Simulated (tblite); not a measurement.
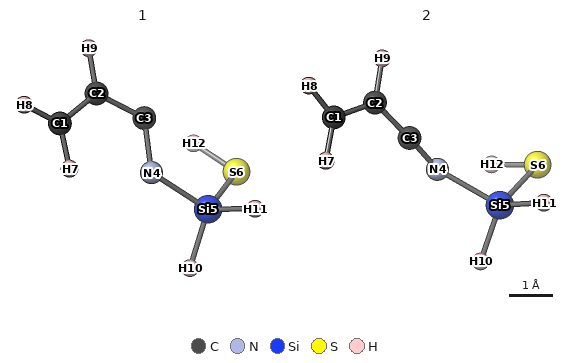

Two geometries of C3H6NSSi (multiplicity 2), drawn at one scale. One is the start of a relaxation, the other its converged end. The picture is a ball-and-stick view, seen from a free direction.

All numbers below come from GFN2-xTB geometry optimisation, gas phase (tblite 0.8.0). 

**Which of the two is the end point?**

Structure 2 is the relaxed one. Over 97 geometry steps the energy falls by 1.401 eV. The largest move after the best rigid fit is that of H7, 0.84 Å. By element the largest moves are H 0.84 Å, N 0.69 Å, C 0.67 Å, S 0.44 Å, Si 0.25 Å. Some distances before and after: C3–N4 1.312 → 1.205 Å, C2–C3 1.445 → 1.339 Å, S6–H12 1.413 → 1.324 Å, N4–Si5 1.776 → 1.722 Å. Bond angles that change, for instance: C2–C3–N4 116.2° → 174.2°, C3–N4–Si5 121.7° → 148.3°, Si5–S6–H12 113.7° → 96.4°. Groups turn about N4–Si5 by about 85°, Si5–S6 by about 25°. Cost: 0.85 s on 1 thread of Intel(R) Xeon(R) Processor @ 2.70GHz (shared host).
